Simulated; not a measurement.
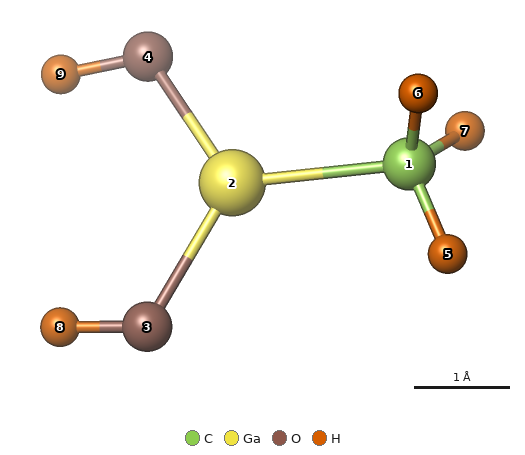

Fig. 1: The starting structure (ball-and-stick view, seen at a tilt; atoms are numbered from 1 in the order of the input). Sticks mark near contacts.

Geometry relaxation of CH₅GaO₂ (charge +1) (part 1 of 2)

- system: CH₅GaO₂, charge +1, multiplicity 2
- method: r2SCAN/def2-SVP, UKS

The geometry comes from this level: PBE0-D4/def2-TZVP. Figures and captions count atoms from 1; the log counts them from 0 in places.

What the program printed
```
The last accepted step is kept in runs//last_step.txt (removed where the run ends without a failure and the disk answers)
Functional definition: r2SCAN
  name "r2SCAN"
  parameter k0 = 0.174
  parameter k1 = 0.065
  parameter a1 = 4.9479
  exchange = r2scan_x(k0 = k0, k1 = k1, a1 = a1)
  correlation = r2scan_c
1089 factors; their error is unknown
mean field evaluation 1: about -57543.3236 eV, gradient 8.1e1 eV
mean field evaluation 2: about -57412.5082 eV, gradient 1.7e2 eV
mean field evaluation 4: about -57562.7663 eV, gradient 3.3e1 eV
mean field evaluation 8: about -57565.0774 eV, gradient 2.1e1 eV
mean field evaluation 16: about -57568.3581 eV, gradient 7.2e-1 eV
mean field evaluation 32: about -57566.7102 eV, gradient 1.5e1 eV
mean field evaluation 64: about -57568.1717 eV, gradient 1.7e0 eV
mean field -57568.34588907 eV, -2115.5976901970 hartree, gradient 3.8e-6 eV, S^2 0.760260; 8 other end points of the search recorded, 0 dependent functions left out
the calculation of the forces begins
reference -57568.34590222 eV, -2115.5976906803 hartree; 29, 28 occupied and 70, 71 virtual orbitals, 1089 factors
relax step   1: F+E_penalty+E_count = -57568.34588907 eV  Δ(F+E_penalty+E_count) = +0.000e0 eV  max|allowed force component| = 1.533e0 eV/Å  Δτ_max = 0.0000 Å  (310 SCF iters, accepted)
these checks for a lower state are left out or cut short: starts, cluster_reference, orbital_swaps, neighbouring_geometries, increment
1089 factors; their error is unknown
mean field -57568.46549755 eV, -2115.6020857274 hartree, gradient 8.9e-6 eV, S^2 0.761557; 1 other end points of the search recorded, 0 dependent functions left out
[... from here on the field's lines of each further geometry are left out, up to the last ...]
relax step   2: F+E_penalty+E_count = -57568.46549755 eV  Δ(F+E_penalty+E_count) = -1.196e-1 eV  max|allowed force component| = 2.397e0 eV/Å  Δτ_max = 0.1986 Å  (81 SCF iters, accepted)
relax step   3: F+E_penalty+E_count = -57568.56944881 eV  Δ(F+E_penalty+E_count) = -1.040e-1 eV  max|allowed force component| = 1.912e0 eV/Å  Δτ_max = 0.1949 Å  (51 SCF iters, accepted)
relax step   4: F+E_penalty+E_count = -57568.77662709 eV  Δ(F+E_penalty+E_count) = -2.072e-1 eV  max|allowed force component| = 5.792e-1 eV/Å  Δτ_max = 0.1999 Å  (49 SCF iters, accepted)
relax step   5: F+E_penalty+E_count = -57568.84918132 eV  Δ(F+E_penalty+E_count) = -7.255e-2 eV  max|allowed force component| = 3.270e-1 eV/Å  Δτ_max = 0.2000 Å  (49 SCF iters, accepted)
relax step   6: F+E_penalty+E_count = -57568.90704517 eV  Δ(F+E_penalty+E_count) = -5.786e-2 eV  max|allowed force component| = 2.591e-1 eV/Å  Δτ_max = 0.1819 Å  (44 SCF iters, accepted)
relax step   7: F+E_penalty+E_count = -57568.93137104 eV  Δ(F+E_penalty+E_count) = -2.433e-2 eV  max|allowed force component| = 3.091e-1 eV/Å  Δτ_max = 0.1935 Å  (43 SCF iters, accepted)
relax step   8: F+E_penalty+E_count = -57568.92625346 eV  Δ(F+E_penalty+E_count) = +5.118e-3 eV  max|allowed force component| = 4.111e-1 eV/Å  Δτ_max = 0.0684 Å  (38 SCF iters, rejected (line search))
relax step   9: F+E_penalty+E_count = -57568.93916064 eV  Δ(F+E_penalty+E_count) = -7.790e-3 eV  max|allowed force component| = 8.631e-2 eV/Å  Δτ_max = 0.0328 Å  (38 SCF iters, accepted)
relax step  10: F+E_penalty+E_count = -57568.93968339 eV  Δ(F+E_penalty+E_count) = -5.227e-4 eV  max|allowed force component| = 1.008e-2 eV/Å  Δτ_max = 0.0073 Å  (38 SCF iters, accepted)
relax step  11: F+E_penalty+E_count = -57568.93979449 eV  Δ(F+E_penalty+E_count) = -1.111e-4 eV  max|allowed force component| = 1.849e-2 eV/Å  Δτ_max = 0.0088 Å  (38 SCF iters, accepted)
relax step  12: F+E_penalty+E_count = -57568.94055121 eV  Δ(F+E_penalty+E_count) = -7.567e-4 eV  max|allowed force component| = 1.299e-1 eV/Å  Δτ_max = 0.0687 Å  (38 SCF iters, accepted)
relax step  13: F+E_penalty+E_count = -57568.94162175 eV  Δ(F+E_penalty+E_count) = -1.071e-3 eV  max|allowed force component| = 2.572e-1 eV/Å  Δτ_max = 0.0388 Å  (39 SCF iters, accepted)
relax step  14: F+E_penalty+E_count = -57568.94362577 eV  Δ(F+E_penalty+E_count) = -2.004e-3 eV  max|allowed force component| = 3.729e-1 eV/Å  Δτ_max = 0.0626 Å  (37 SCF iters, accepted)
relax step  15: F+E_penalty+E_count = -57568.96536087 eV  Δ(F+E_penalty+E_count) = -2.174e-2 eV  max|allowed force component| = 2.182e-1 eV/Å  Δτ_max = 0.2000 Å  (42 SCF iters, accepted)
relax step  16: F+E_penalty+E_count = -57568.96212625 eV  Δ(F+E_penalty+E_count) = +3.235e-3 eV  max|allowed force component| = 4.250e-1 eV/Å  Δτ_max = 0.2000 Å  (42 SCF iters, rejected (line search))
relax step  17: F+E_penalty+E_count = -57568.98036293 eV  Δ(F+E_penalty+E_count) = -1.500e-2 eV  max|allowed force component| = 8.063e-2 eV/Å  Δτ_max = 0.1000 Å  (37 SCF iters, accepted)
relax step  18: F+E_penalty+E_count = -57568.98787260 eV  Δ(F+E_penalty+E_count) = -7.510e-3 eV  max|allowed force component| = 1.285e-1 eV/Å  Δτ_max = 0.1000 Å  (36 SCF iters, accepted)
relax step  19: F+E_penalty+E_count = -57568.98795923 eV  Δ(F+E_penalty+E_count) = -8.663e-5 eV  max|allowed force component| = 2.703e-1 eV/Å  Δτ_max = 0.0845 Å  (35 SCF iters, accepted)
relax step  20: F+E_penalty+E_count = -57568.99004324 eV  Δ(F+E_penalty+E_count) = -2.084e-3 eV  max|allowed force component| = 1.580e-1 eV/Å  Δτ_max = 0.0322 Å  (37 SCF iters, accepted)
relax step  21: F+E_penalty+E_count = -57568.99221262 eV  Δ(F+E_penalty+E_count) = -2.169e-3 eV  max|allowed force component| = 1.261e-2 eV/Å  Δτ_max = 0.0366 Å  (37 SCF iters, accepted)
relax step  22: F+E_penalty+E_count = -57568.99236501 eV  Δ(F+E_penalty+E_count) = -1.524e-4 eV  max|allowed force component| = 4.568e-2 eV/Å  Δτ_max = 0.0232 Å  (37 SCF iters, accepted)
relax step  23: F+E_penalty+E_count = -57568.99256466 eV  Δ(F+E_penalty+E_count) = -1.996e-4 eV  max|allowed force component| = 1.019e-2 eV/Å  Δτ_max = 0.0177 Å  (37 SCF iters, accepted)
relax step  24: F+E_penalty+E_count = -57568.99255036 eV  Δ(F+E_penalty+E_count) = +1.430e-5 eV  max|allowed force component| = 4.801e-2 eV/Å  Δτ_max = 0.0155 Å  (37 SCF iters, rejected (line search))
relax step  25: F+E_penalty+E_count = -57568.99262442 eV  Δ(F+E_penalty+E_count) = -5.977e-5 eV  max|allowed force component| = 6.876e-3 eV/Å  Δτ_max = 0.0075 Å  (37 SCF iters, accepted)
relax step  26: F+E_penalty+E_count = -57568.99267788 eV  Δ(F+E_penalty+E_count) = -5.345e-5 eV  max|allowed force component| = 1.894e-2 eV/Å  Δτ_max = 0.0183 Å  (38 SCF iters, accepted)
relax step  27: F+E_penalty+E_count = -57568.99272405 eV  Δ(F+E_penalty+E_count) = -4.618e-5 eV  max|allowed force component| = 2.575e-2 eV/Å  Δτ_max = 0.0163 Å  (37 SCF iters, accepted)
relax step  28: F+E_penalty+E_count = -57568.99278663 eV  Δ(F+E_penalty+E_count) = -6.258e-5 eV  max|allowed force component| = 4.492e-2 eV/Å  Δτ_max = 0.0341 Å  (37 SCF iters, accepted)
relax step  29: F+E_penalty+E_count = -57568.99287581 eV  Δ(F+E_penalty+E_count) = -8.918e-5 eV  max|allowed force component| = 4.350e-2 eV/Å  Δτ_max = 0.0145 Å  (38 SCF iters, accepted)
relax step  30: F+E_penalty+E_count = -57568.99308454 eV  Δ(F+E_penalty+E_count) = -2.087e-4 eV  max|allowed force component| = 4.752e-2 eV/Å  Δτ_max = 0.0524 Å  (36 SCF iters, accepted)
relax step  31: F+E_penalty+E_count = -57568.99322615 eV  Δ(F+E_penalty+E_count) = -1.416e-4 eV  max|allowed force component| = 6.393e-2 eV/Å  Δτ_max = 0.0301 Å  (36 SCF iters, accepted)
relax step  32: F+E_penalty+E_count = -57568.99344630 eV  Δ(F+E_penalty+E_count) = -2.201e-4 eV  max|allowed force component| = 6.387e-2 eV/Å  Δτ_max = 0.0241 Å  (38 SCF iters, accepted)
relax step  33: F+E_penalty+E_count = -57568.99379542 eV  Δ(F+E_penalty+E_count) = -3.491e-4 eV  max|allowed force component| = 6.173e-2 eV/Å  Δτ_max = 0.0455 Å  (35 SCF iters, accepted)
relax step  34: F+E_penalty+E_count = -57568.99411251 eV  Δ(F+E_penalty+E_count) = -3.171e-4 eV  max|allowed force component| = 6.982e-2 eV/Å  Δτ_max = 0.0423 Å  (36 SCF iters, accepted)
relax step  35: F+E_penalty+E_count = -57568.99430693 eV  Δ(F+E_penalty+E_count) = -1.944e-4 eV  max|allowed force component| = 9.472e-2 eV/Å  Δτ_max = 0.0451 Å  (36 SCF iters, accepted)
relax step  36: F+E_penalty+E_count = -57568.99467380 eV  Δ(F+E_penalty+E_count) = -3.669e-4 eV  max|allowed force component| = 6.846e-2 eV/Å  Δτ_max = 0.0201 Å  (38 SCF iters, accepted)
relax step  37: F+E_penalty+E_count = -57568.99515701 eV  Δ(F+E_penalty+E_count) = -4.832e-4 eV  max|allowed force component| = 2.072e-2 eV/Å  Δτ_max = 0.0347 Å  (37 SCF iters, accepted)
relax step  38: F+E_penalty+E_count = -57568.99555412 eV  Δ(F+E_penalty+E_count) = -3.971e-4 eV  max|allowed force component| = 7.663e-2 eV/Å  Δτ_max = 0.0749 Å  (36 SCF iters, accepted)
relax step  39: F+E_penalty+E_count = -57568.99590152 eV  Δ(F+E_penalty+E_count) = -3.474e-4 eV  max|allowed force component| = 4.784e-2 eV/Å  Δτ_max = 0.0221 Å  (38 SCF iters, accepted)
relax step  40: F+E_penalty+E_count = -57568.99629484 eV  Δ(F+E_penalty+E_count) = -3.933e-4 eV  max|allowed force component| = 2.848e-2 eV/Å  Δτ_max = 0.0447 Å  (36 SCF iters, accepted)
relax step  41: F+E_penalty+E_count = -57568.99652925 eV  Δ(F+E_penalty+E_count) = -2.344e-4 eV  max|allowed force component| = 6.991e-2 eV/Å  Δτ_max = 0.0617 Å  (36 SCF iters, accepted)
relax step  42: F+E_penalty+E_count = -57568.99677340 eV  Δ(F+E_penalty+E_count) = -2.442e-4 eV  max|allowed force component| = 3.002e-2 eV/Å  Δτ_max = 0.0155 Å  (38 SCF iters, accepted)
relax step  43: F+E_penalty+E_count = -57568.99697756 eV  Δ(F+E_penalty+E_count) = -2.042e-4 eV  max|allowed force component| = 1.096e-2 eV/Å  Δτ_max = 0.0331 Å  (37 SCF iters, accepted)
relax step  44: F+E_penalty+E_count = -57568.99696871 eV  Δ(F+E_penalty+E_count) = +8.847e-6 eV  max|allowed force component| = 7.614e-2 eV/Å  Δτ_max = 0.0619 Å  (37 SCF iters, rejected (line search))
relax step  45: F+E_penalty+E_count = -57568.99712085 eV  Δ(F+E_penalty+E_count) = -1.433e-4 eV  max|allowed force component| = 5.392e-3 eV/Å  Δτ_max = 0.0302 Å  (37 SCF iters, accepted)
relax step  46: F+E_penalty+E_count = -57568.99632759 eV  Δ(F+E_penalty+E_count) = +7.933e-4 eV  max|allowed force component| = 1.415e-1 eV/Å  Δτ_max = 0.0985 Å  (36 SCF iters, rejected (line search))
relax step  47: F+E_penalty+E_count = -57568.99719811 eV  Δ(F+E_penalty+E_count) = -7.726e-5 eV  max|allowed force component| = 4.636e-3 eV/Å  Δτ_max = 0.0200 Å  (38 SCF iters, accepted)
relax step  48: F+E_penalty+E_count = -57568.99724146 eV  Δ(F+E_penalty+E_count) = -4.335e-5 eV  max|allowed force component| = 4.840e-2 eV/Å  Δτ_max = 0.0490 Å  (37 SCF iters, accepted)
relax step  49: F+E_penalty+E_count = -57568.99732336 eV  Δ(F+E_penalty+E_count) = -8.190e-5 eV  max|allowed force component| = 1.559e-2 eV/Å  Δτ_max = 0.0039 Å  (40 SCF iters, accepted)
the calculation of the forces begins
reference -57568.99737980 eV, -2115.6216320399 hartree; 29, 28 occupied and 70, 71 virtual orbitals, 1089 factors
relax step  50: F+E_penalty+E_count = -57568.99736635 eV  Δ(F+E_penalty+E_count) = -4.299e-5 eV  max|allowed force component| = 6.047e-3 eV/Å  Δτ_max = 0.0119 Å  (39 SCF iters, accepted)
1089 factors; their error is unknown
mean field evaluation 448: about -57566.0473 eV, gradient 2.3e1 eV
```

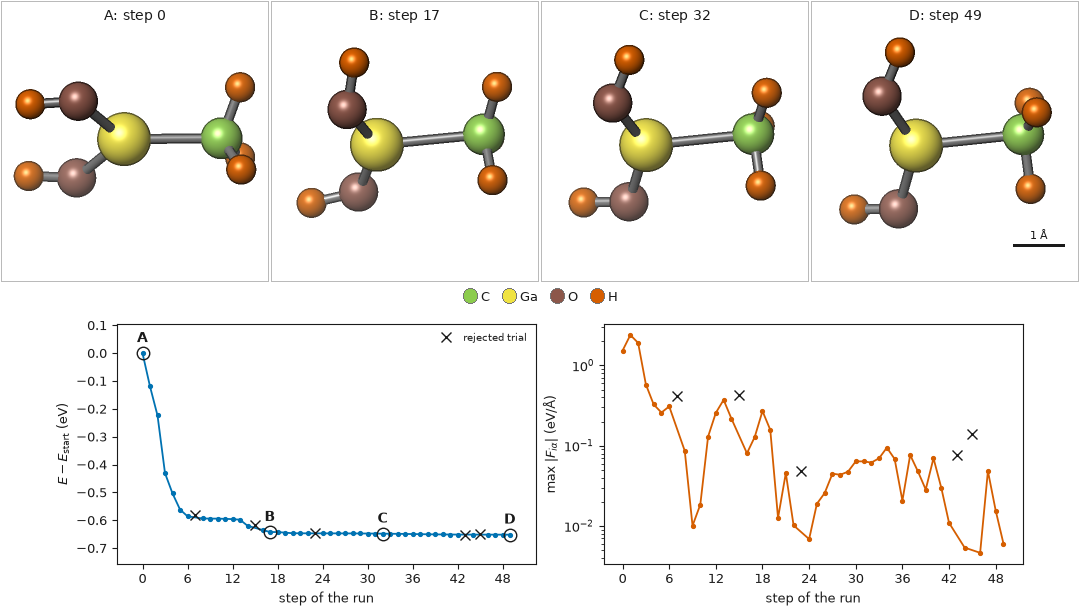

Fig. 2: Frames of the relaxation (ball-and-stick view, seen at a tilt) above the curves, on which the letters mark them (the first geometry is step 0 here and step 1 in the log).

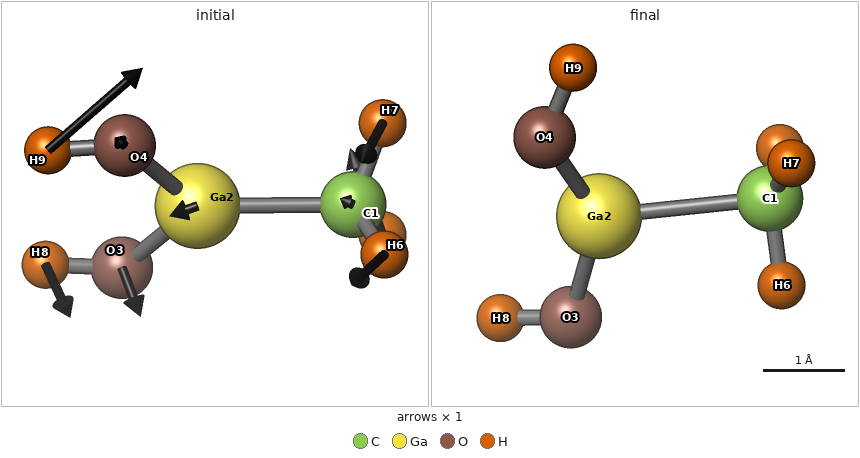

Fig. 3: Before (left) and after (right) the relaxation, at one scale (ball-and-stick view, seen at a tilt). The black arrows give the displacements, at true length. Over 49 geometry steps the energy falls by 0.651 eV. Largest force component: 1.5 eV/Å at the start, 0.006 eV/Å at the end. The line search rejected the trial steps at points 7, 15, 23, 43, 45 (counted from 0) and went back. The largest move after the best rigid fit is that of H9, 1.58 Å. By element the largest moves are H 1.58 Å, O 0.67 Å, Ga 0.38 Å, C 0.19 Å. Distances before and after: C1–Ga2 1.941 → 2.145 Å, Ga2–O3 1.791 → 1.734 Å, Ga2–O4 1.791 → 1.750 Å, O3–H8 0.959 → 0.973 Å. Among the angles that change: O3–Ga2–O4 117.5° → 144.0°, Ga2–C1–H6 109.9° → 91.5°, C1–Ga2–O3 121.3° → 107.4°. (Atoms are counted from 1 in the order of the input.)

```
mean field -57568.99736635 eV, -2115.6216315455 hartree, gradient 2.2e-5 eV, S^2 0.759975; 2 other end points of the search recorded, 0 dependent functions left out
the calculation of the forces begins
reference -57568.99737980 eV, -2115.6216320399 hartree; 29, 28 occupied and 70, 71 virtual orbitals, 1089 factors
Total energy: -57568.99737980 eV, -2115.6216320399 hartree
Atom 0 at     0.036575     0.744131    -1.202276 Å, force    -0.002199    -0.001230    -0.005536 eV/Å
Atom 1 at     0.071684    -0.426918     0.593924 Å, force     0.002046    -0.000798     0.004421 eV/Å
Atom 2 at     0.952429    -1.879858     0.248212 Å, force    -0.000275     0.000691    -0.002319 eV/Å
Atom 3 at    -0.584565     0.556651     1.883417 Å, force    -0.001507     0.000426    -0.002031 eV/Å
Atom 4 at    -0.795709     0.236747    -1.711121 Å, force     0.006047     0.005104     0.003916 eV/Å
Atom 5 at     1.057522     0.422177    -1.465698 Å, force    -0.005068     0.001012     0.001166 eV/Å
Atom 6 at    -0.107454     1.793101    -0.924227 Å, force     0.000726    -0.004720    -0.000597 eV/Å
Atom 7 at     0.786466    -2.662697     0.801247 Å, force    -0.000339     0.000408     0.001001 eV/Å
Atom 8 at    -1.328548     1.170565     1.759623 Å, force     0.000567    -0.000892    -0.000021 eV/Å
Dipole moment:    -0.413108     0.304668    -0.342442 e Å
```

Trajectory as extended XYZ (Å, eV, eV/Å), 24 of the 50 frames kept, from step=1 to step=50
```
9
Properties=species:S:1:pos:R:3:forces:R:3 step=1 energy=-57568.34589
C     0.1395    0.7406   -1.3856    0.0153   0.1735  -0.3336
Ga   -0.0223   -0.1804    0.3149    0.1555   0.8271  -1.5329
O     0.2379   -1.9475    0.4432   -0.1902  -0.3967  -0.4733
O    -0.4357    0.7068    1.8148    0.2154   0.6031   0.1049
H     0.2598    0.0245   -2.1979    0.0209  -0.4804  -0.0970
H     1.0053    1.4049   -1.3681    0.3740   0.1565   0.2930
H    -0.7466    1.3499   -1.5688   -0.4234   0.1242   0.1810
H     0.1412   -2.3145    1.3236    0.3107  -0.6684   0.8762
H    -0.4907    0.1696    2.6070   -0.4782  -0.3389   0.9818
9
Properties=species:S:1:pos:R:3:forces:R:3 step=3 energy=-57568.56945
C     0.1409    0.7558   -1.4147    0.0428   0.2002  -0.3965
Ga   -0.0200   -0.1671    0.2918   -0.0481  -0.2576   0.4956
O    -0.0163   -1.9883    0.4466    1.1554  -0.5157   1.8209
O    -0.1864    0.7087    1.8881   -1.4398  -1.1588   1.2533
H     0.2203   -0.0179   -2.1932   -0.0120  -0.0135   0.0753
H     1.0507    1.3746   -1.3405   -0.0237  -0.0480   0.0712
H    -0.7607    1.3792   -1.5250    0.0073  -0.0452   0.0624
H     0.4972   -2.3566    1.2678   -1.0896   0.7062  -1.9119
H    -0.8373    0.2654    2.5623    1.4077   1.1324  -1.4703
9
Properties=species:S:1:pos:R:3:forces:R:3 step=5 energy=-57568.84918
C     0.1330    0.7339   -1.3746   -0.0255  -0.1089   0.0940
Ga   -0.0460   -0.2273    0.3941    0.0248  -0.1858   0.3270
O     0.0320   -2.0067    0.4034    0.1604  -0.1663   0.0345
O    -0.2166    0.7482    1.8749   -0.2636   0.0585   0.1606
H     0.1246   -0.0811   -2.1063    0.0131  -0.0581  -0.0811
H     1.0941    1.2470   -1.2449    0.1094   0.0639  -0.0047
H    -0.7378    1.3971   -1.3892   -0.1078   0.1061  -0.0204
H     0.6929   -2.4810    0.9538   -0.1687   0.2067  -0.2318
H    -0.9878    0.6239    2.4718    0.2578   0.0839  -0.2780
9
Properties=species:S:1:pos:R:3:forces:R:3 step=7 energy=-57568.93137
C     0.1191    0.6880   -1.2892    0.0308   0.0518   0.0177
Ga   -0.0419   -0.3255    0.5654   -0.0736   0.1800   0.2624
O     0.0969   -2.0370    0.2565    0.2479  -0.3091   0.0967
O    -0.2683    0.9089    1.7958   -0.1675  -0.0831   0.0582
H     0.0365   -0.1653   -1.9801    0.0129   0.1431   0.0506
H     1.1252    1.1134   -1.1136   -0.1793  -0.0602  -0.0746
H    -0.7277    1.3888   -1.2113    0.1383  -0.0876  -0.0691
H     0.8378   -2.5607    0.6292   -0.2527   0.2297  -0.1193
H    -1.0894    0.9433    2.3305    0.2432  -0.0645  -0.2226
```

The run behind this (9 atoms in its input) took 12 min of wall time on one thread of Arm Neoverse V2. Command: `dft run run.yaml --threads 1 --pin off --max-ram 3480MiB --events-out events.jsonl --progress --plain --runs-dir runs`. The host was shared, and the program was a development build.
